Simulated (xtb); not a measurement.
# C₂H₆B: frequency calculation (part 1 of 2)

C₂H₆B, multiplicity 2, SMILES [BH]CC, computed with GFN2-xTB (xtb 6.7.1 later snapshot).

The geometry was optimised with GFN2-xTB.

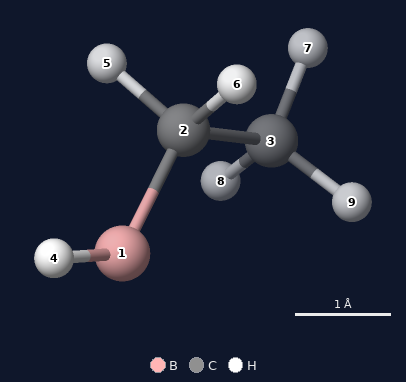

Figure 1. The structure (ball-and-stick view, seen at a tilt; atoms are numbered from 1 in the order of the input). Bond lengths as drawn: B–C 1.55 Å, B–H 1.17 Å, C–C 1.53 Å and C–H 1.09 to 1.10 Å.

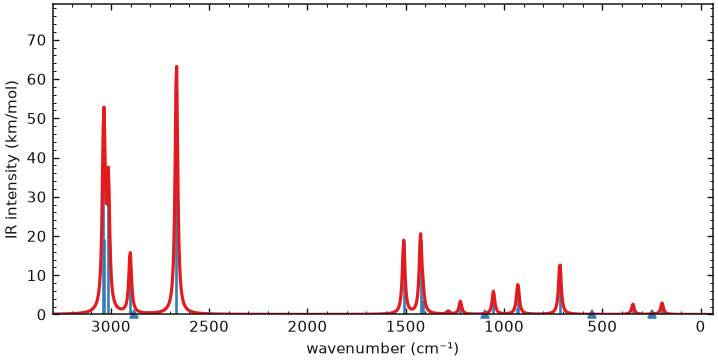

Figure 2. Harmonic infrared spectrum, unscaled: sticks (degenerate modes added up, dark ones marked on the axis) with a Lorentzian envelope of 16 cm⁻¹ full width, scaled to the tallest stick. 21 modes from 196 to 3038 cm⁻¹, none imaginary. The strongest line is at 2666 cm⁻¹ (63 km/mol).

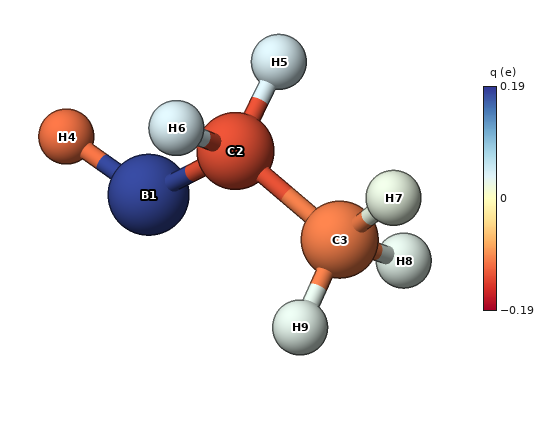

Figure 3. Mulliken charges, as the colour of each atom (ball-and-stick view, seen at a tilt; atoms are numbered from 1 in the order of the input). By element: B +0.18, C −0.13 to −0.10 and H −0.11 to +0.04 e.

These pictures come from the run below.

**Input file (start.xyz)**
```
9

B     -1.44499100     0.51491300    -0.62518200
C      0.06907400     0.35860600    -0.31171000
C      0.50111300    -0.72669500     0.68404800
H     -1.90132600     1.29648900    -1.35942800
H      0.59806800     0.18346900    -1.25799700
H      0.44452000     1.32434700     0.05209500
H      1.58253000    -0.73011100     0.81384300
H      0.19732100    -1.70986800     0.33180300
H      0.04209200    -0.55725100     1.65542900
```

**File xtb.inp**
```
$chrg 0
$spin 1
$end
```

Launch command:
```bash
xtb start.xyz --input xtb.inp --ptb --raman --hess -P 1 | tee start.out
```

**Log**
```
* xtb version 6.7.1
   ID    Z sym.   atoms
    1    5 B      1
    2    6 C      2, 3
    3    1 H      4-9

           -------------------------------------------------
          |                Calculation Setup                |
           -------------------------------------------------

          program call               : xtb start.xyz --input xtb.inp --ptb --raman --hess -P 1
          coordinate file            : start.xyz
          omp threads                :                     1

           -------------------------------------------------
          |                 G F N 2 - x T B                 |
           -------------------------------------------------

      * Hamiltonian:
        H0-scaling (s, p, d)           1.850000    2.230000    2.230000
        zeta-weighting                 0.500000
      * Dispersion:
        s8                             2.700000
        a1                             0.520000
        a2                             5.000000
        s9                             5.000000
      * Repulsion:
        kExp                           1.500000    1.000000
        rExp                           1.000000
      * Coulomb:
        alpha                          2.000000
        third order                    shell-resolved
        anisotropic                    true
        a3                             3.000000
        a5                             4.000000
        cn-shift                       1.200000
        cn-exp                         4.000000
        max-rad                        5.000000

          ...................................................
          :                      SETUP                      :
          :.................................................:
          :  # basis functions                  18          :
          :  # atomic orbitals                  18          :
          :  # shells                           12          :
          :  # electrons                        17          :
          :  max. iterations                   250          :
          :  Hamiltonian                  GFN2-xTB          :
          :  restarted?                      false          :
          :  GBSA solvation                  false          :
          :  PC potential                    false          :
          :  electronic temp.          300.0000000     K    :
          :  accuracy                    1.0000000          :
          :  -> integral cutoff          0.2500000E+02      :
          :  -> integral neglect         0.1000000E-07      :
          :  -> SCF convergence          0.1000000E-05 Eh   :
          :  -> wf. convergence          0.1000000E-03 e    :
          :  Broyden damping             0.4000000          :
          :  net charge                          0          :
          :  unpaired electrons                  1          :
          ...................................................

 iter      E             dE          RMSdq      gap      omega  full diag
   1     -8.5102525 -0.851025E+01  0.694E+00    0.78       0.0  T
   2     -8.5730365 -0.627841E-01  0.451E+00    0.77       1.0  T
   3     -8.5765642 -0.352766E-02  0.126E+00    0.99       1.0  T
   4     -8.5774057 -0.841484E-03  0.385E-01    1.06       1.0  T
   5     -8.5779001 -0.494438E-03  0.151E-01    1.06       1.0  T
   6     -8.5779265 -0.263818E-04  0.700E-02    1.07       1.0  T
   7     -8.5779606 -0.341449E-04  0.169E-02    1.06       2.0  T
   8     -8.5779617 -0.106385E-05  0.426E-03    1.06       7.8  T
   9     -8.5779617 -0.280360E-07  0.524E-04    1.06      63.6  T
  10     -8.5779617  0.464920E-08  0.735E-04    1.06      45.3  T

   *** convergence criteria satisfied after 10 iterations ***

         #    Occupation            Energy/Eh            Energy/eV
      -------------------------------------------------------------
         1        2.0000           -0.5967510             -16.2384
       ...           ...                  ...                  ...
         3        2.0000           -0.4899819             -13.3331
         4        2.0000           -0.4845844             -13.1862
         5        2.0000           -0.4684476             -12.7471
         6        2.0000           -0.4417249             -12.0199
         7        2.0000           -0.4312321             -11.7344
         8        2.0000           -0.4076405             -11.0925
         9        1.0000           -0.2758791              -7.5071 (HOMO)
        10                         -0.2368009              -6.4437 (LUMO)
        11                          0.1163299               3.1655
        12                          0.1670765               4.5464
        13                          0.1729860               4.7072
        14                          0.1929213               5.2497
       ...                                ...                  ...
        18                          0.4039864              10.9930
      -------------------------------------------------------------
                  HL-Gap            0.0390782 Eh            1.0634 eV
             Fermi-level           -0.2990499 Eh           -8.1376 eV

 SCC (total)                   0 d,  0 h,  0 min,  0.003 sec
 SCC setup                      ...        0 min,  0.000 sec (  1.866%)
 Dispersion                     ...        0 min,  0.000 sec (  6.309%)
 classical contributions        ...        0 min,  0.000 sec (  0.212%)
 integral evaluation            ...        0 min,  0.000 sec (  9.050%)
 iterations                     ...        0 min,  0.002 sec ( 56.731%)
 molecular gradient             ...        0 min,  0.001 sec ( 19.070%)
 printout                       ...        0 min,  0.000 sec (  6.251%)

         :::::::::::::::::::::::::::::::::::::::::::::::::::::
         ::                     SUMMARY                     ::
         :::::::::::::::::::::::::::::::::::::::::::::::::::::
         :: total energy              -8.455517888034 Eh    ::
         :: gradient norm              0.000016954389 Eh/a0 ::
         :: HOMO-LUMO gap              1.063372616735 eV    ::
         ::.................................................::
         :: SCC energy                -8.577961218620 Eh    ::
         :: -> isotropic ES            0.014016279915 Eh    ::
         :: -> anisotropic ES          0.003297128355 Eh    ::
         :: -> anisotropic XC          0.004158339907 Eh    ::
         :: -> dispersion             -0.003250085361 Eh    ::
         :: repulsion energy           0.122443330586 Eh    ::
         :: add. restraining           0.000000000000 Eh    ::
         :: total charge              -0.000000000000 e     ::
         :::::::::::::::::::::::::::::::::::::::::::::::::::::

           -------------------------------------------------
          |                Numerical Hessian                |
           -------------------------------------------------
step length          :   0.00500
SCC accuracy         :   0.30000
Hessian scale factor :   1.00000
frozen atoms in %    :   0.00000    0
RMS gradient         :   0.00002
estimated CPU  time      0.00 min
Hessian matrix computed using GFN2-xTB.

           -------------------------------------------------
          |                      P T B                      |
           -------------------------------------------------

                              @@@ @

Calculating vibrational intensities using PTB ...
estimated CPU  time      0.02 min
... done.

writing file <hessian>, containing the non-mass-weighted Hessian matrix in atomic units (Eₕ/Bohr²).

 projected vibrational frequencies (cm⁻¹)
eigval :       -0.00    -0.00    -0.00    -0.00     0.00     0.00
eigval :      195.90   244.68   344.55   552.90   715.69   928.65
eigval :      933.19  1053.72  1094.36  1221.94  1283.53  1412.75
eigval :     1424.80  1510.00  1510.89  2666.36  2884.46  2901.87
eigval :     3012.42  3032.46  3037.51
           -------------------------------------------------
          |                Property Printout                |
           -------------------------------------------------

    * Orbital Energies and Occupations

         #    Occupation            Energy/Eh            Energy/eV
      -------------------------------------------------------------
         1        2.0000           -0.5967510             -16.2384
         2        2.0000           -0.5544879             -15.0884
         3        2.0000           -0.4899817             -13.3331
         4        2.0000           -0.4845870             -13.1863
         5        2.0000           -0.4684539             -12.7473
         6        2.0000           -0.4417277             -12.0200
         7        2.0000           -0.4312321             -11.7344
         8        2.0000           -0.4076459             -11.0926
         9        1.0000           -0.2758990              -7.5076 (HOMO)
        10                         -0.2368200              -6.4442 (LUMO)
        11                          0.1163287               3.1655
        12                          0.1670769               4.5464
        13                          0.1729865               4.7072
        14                          0.1929207               5.2496
        15                          0.2332734               6.3477
        16                          0.2761979               7.5157
        17                          0.3191071               8.6833
        18                          0.4039738              10.9927
      -------------------------------------------------------------
                  HL-Gap            0.0390791 Eh            1.0634 eV
             Fermi-level           -0.2990660 Eh           -8.1380 eV
```

Cost: the xtb run behind this (9 atoms in its input) took 1.3 s (wall time) on one thread of Arm Neoverse V1. The host was shared with other jobs.
